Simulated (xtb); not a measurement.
# C3H6BFSi (SMILES C[SiH2]C#CBF) at GFN2-xTB

What is the vertical singlet–triplet gap of C3H6BFSi at GFN2-xTB? 

The calculation is run with xtb 6.7.1.

16 further runs of the same task are left out: 16 set aside as unsound or not needed.

## (1) The system as given

C3H6BFSi has 12 atoms, charge 0, and is taken as a singlet. As SMILES, `C[SiH2]C#CBF`. The shape is that of a GFN2-xTB optimisation.

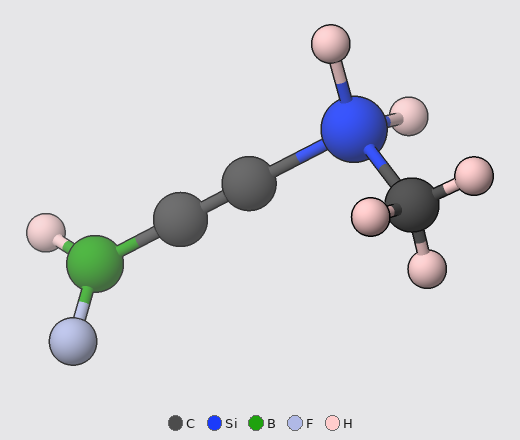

Viewed from a chosen angle; carbon dark grey, silicon blue, boron green, fluorine light blue, hydrogen pink.

## (2) Energy and forces at GFN2-xTB

input.xyz reads:

```xyz
12

C      1.092640    -1.337380    -1.514110
Si     1.474900    -0.165940    -0.071270
C     -0.132310     0.493590     0.581290
C     -1.188010     0.918170     1.003240
B     -2.498930     1.454370     1.531060
F     -3.632680     1.056980     0.988240
H      2.004280    -1.755700    -1.932430
H      0.465870    -2.165770    -1.194590
H      0.569580    -0.820430    -2.314390
H      2.276370     0.978830    -0.521260
H      2.137200    -0.880690     1.026810
H     -2.568910     2.223950     2.417420
```

On the command line:

```console
xtb input.xyz --grad | tee xtb.out
```

The program printed:

```text
* xtb version 6.7.1
[...]
          :  # basis functions                  36          :
[...]
          :  # electrons                        32          :
[...]
          :  Hamiltonian                  GFN2-xTB          :
[...]
          :  net charge                          0          :
          :  unpaired electrons                  0          :
[...]
   *** convergence criteria satisfied after 14 iterations ***
[...]
         ::                     SUMMARY                     ::
         :::::::::::::::::::::::::::::::::::::::::::::::::::::
         :: total energy             -17.150720720738 Eh    ::
         :: gradient norm              0.000675412994 Eh/a0 ::
         :: HOMO-LUMO gap              3.537658326115 eV    ::
         ::.................................................::
         :: SCC energy               -17.397296012882 Eh    ::
         :: -> isotropic ES            0.048146623303 Eh    ::
         :: -> anisotropic ES          0.003004597320 Eh    ::
         :: -> anisotropic XC          0.007342741009 Eh    ::
         :: -> dispersion             -0.006514750725 Eh    ::
         :: repulsion energy           0.246575292144 Eh    ::
         :: add. restraining           0.000000000000 Eh    ::
         :: total charge              -0.000000000000 e     ::
         :::::::::::::::::::::::::::::::::::::::::::::::::::::
[...]
        16        2.0000           -0.4068864             -11.0719 (HOMO)
        17                         -0.2768799              -7.5343 (LUMO)
[...]
     #   Z          covCN         q      C6AA      α(0)
     1   6 C        3.650    -0.195    24.702     7.139
     2  14 Si       3.590     0.463    99.155    19.134
     3   6 C        1.861    -0.114    34.307     9.461
     4   6 C        1.887    -0.100    33.900     9.404
     5   5 B        2.564     0.375    16.832     7.019
     6   9 F        0.722    -0.253    11.802     4.057
     7   1 H        0.925     0.021     2.713     2.576
     8   1 H        0.925     0.028     2.611     2.527
     9   1 H        0.925     0.028     2.612     2.527
    10   1 H        0.917    -0.090     5.222     3.574
    11   1 H        0.917    -0.090     5.222     3.574
    12   1 H        0.937    -0.075     4.764     3.413
[...]
     #   Z sym  total        # sym  WBO       # sym  WBO       # sym  WBO
 ---------------------------------------------------------------------------
     1   6 C    3.978 --     7 H    0.991     8 H    0.989     9 H    0.988
                             2 Si   0.911
     2  14 Si   3.684 --     3 C    0.912     1 C    0.911    10 H    0.886
                            11 H    0.885
     3   6 C    3.921 --     4 C    2.792     2 Si   0.912
     4   6 C    3.960 --     3 C    2.792     5 B    1.065
     5   5 B    3.243 --     6 F    1.124     4 C    1.065    12 H    0.952
     6   9 F    1.193 --     5 B    1.124
     7   1 H    0.999 --     1 C    0.991
     8   1 H    0.999 --     1 C    0.989
     9   1 H    0.999 --     1 C    0.988
    10   1 H    0.991 --     2 Si   0.886
    11   1 H    0.991 --     2 Si   0.885
[...]
molecular dipole:
                 x           y           z       tot (Debye)
 q only:        0.857       0.030       0.099
   full:        0.732      -0.169      -0.149       1.947
molecular quadrupole (traceless):
[...]
          | TOTAL ENERGY              -17.150720720738 Eh   |
          | GRADIENT NORM               0.000675412994 Eh/α |
          | HOMO-LUMO GAP               3.537658326115 eV   |
           -------------------------------------------------
[...]
```

Standard error:

```text
normal termination of xtb
```

It took 0.029 s on 1 thread of Intel Xeon Platinum 8488C (Sapphire Rapids), shared host.

## (3) The triplet at the same level

struc.xyz reads:

```xyz
12
C3H6BFSi
C      1.09264000    -1.33738000    -1.51411000
Si     1.47490000    -0.16594000    -0.07127000
C     -0.13231000     0.49359000     0.58129000
C     -1.18801000     0.91817000     1.00324000
B     -2.49893000     1.45437000     1.53106000
F     -3.63268000     1.05698000     0.98824000
H      2.00428000    -1.75570000    -1.93243000
H      0.46587000    -2.16577000    -1.19459000
H      0.56958000    -0.82043000    -2.31439000
H      2.27637000     0.97883000    -0.52126000
H      2.13720000    -0.88069000     1.02681000
H     -2.56891000     2.22395000     2.41742000
```

On the command line:

```console
xtb --gfn2 --uhf 2 --json --grad -P 1 -- struc.xyz > out.txt
```

The program printed (excerpt; [...] marks lines left out):

```text
* xtb version 6.7.1
[...]
          :  # basis functions                  36          :
[...]
          :  # electrons                        32          :
[...]
          :  Hamiltonian                  GFN2-xTB          :
[...]
          :  net charge                          0          :
          :  unpaired electrons                  2          :
[...]
   *** convergence criteria satisfied after 20 iterations ***
[...]
         ::                     SUMMARY                     ::
         :::::::::::::::::::::::::::::::::::::::::::::::::::::
         :: total energy             -17.008717542616 Eh    ::
         :: gradient norm              0.136788055855 Eh/a0 ::
         :: HOMO-LUMO gap              1.280555093488 eV    ::
         ::.................................................::
         :: SCC energy               -17.255292834760 Eh    ::
         :: -> isotropic ES            0.047654196256 Eh    ::
         :: -> anisotropic ES          0.002443470474 Eh    ::
         :: -> anisotropic XC          0.006652175875 Eh    ::
         :: -> dispersion             -0.006364605363 Eh    ::
         :: repulsion energy           0.246575292144 Eh    ::
         :: add. restraining           0.000000000000 Eh    ::
         :: total charge               0.000000000000 e     ::
         :::::::::::::::::::::::::::::::::::::::::::::::::::::
[...]
        17        1.0000           -0.2558088              -6.9609 (HOMO)
        18                         -0.2087493              -5.6804 (LUMO)
[...]
molecular dipole:
                 x           y           z       tot (Debye)
 q only:        1.057       0.054       0.139
   full:        1.122      -0.154      -0.108       2.891
molecular quadrupole (traceless):
[...]
          | TOTAL ENERGY              -17.008717542616 Eh   |
          | GRADIENT NORM               0.136788055855 Eh/α |
          | HOMO-LUMO GAP               1.280555093488 eV   |
           -------------------------------------------------
[...]
```

Standard error:

```text
normal termination of xtb
```

It took 0.033 s on 1 thread of Intel Xeon Platinum 8488C (Sapphire Rapids), shared host.

## (4) Outcome

At GFN2-xTB:

| quantity | value |
| --- | --- |
| singlet: total energy | -17.15072 Eh |
| singlet: dipole moment | 1.95 D |
| singlet: HOMO energy | -11.07 eV |
| singlet: LUMO energy | -7.53 eV |
| singlet: HOMO–LUMO gap | 3.54 eV |
| singlet: dispersion energy | -17.10 kJ/mol |
| singlet: largest force on an atom | 0.027 eV/Å |
| singlet: mean polarisability (D4 model) | 74.4 bohr³ |
| triplet: total energy | -17.00872 Eh |
| triplet: dipole moment | 2.89 D |
| triplet: HOMO energy (partly filled) | -6.96 eV |
| triplet: LUMO energy | -5.68 eV |
| triplet: dispersion energy | -16.71 kJ/mol |
| triplet: largest force on an atom | 4.856 eV/Å |
| triplet: mean polarisability (D4 model) | 73.7 bohr³ |
| vertical energy of the triplet above the singlet | 3.864 eV |

**Reading.** The method runs without spin polarisation, so open shells lack the exchange term that lowers high spin: such gaps come out too high and can have the wrong sign. At this shape the triplet lies 3.86 eV (373 kJ/mol) above the singlet.
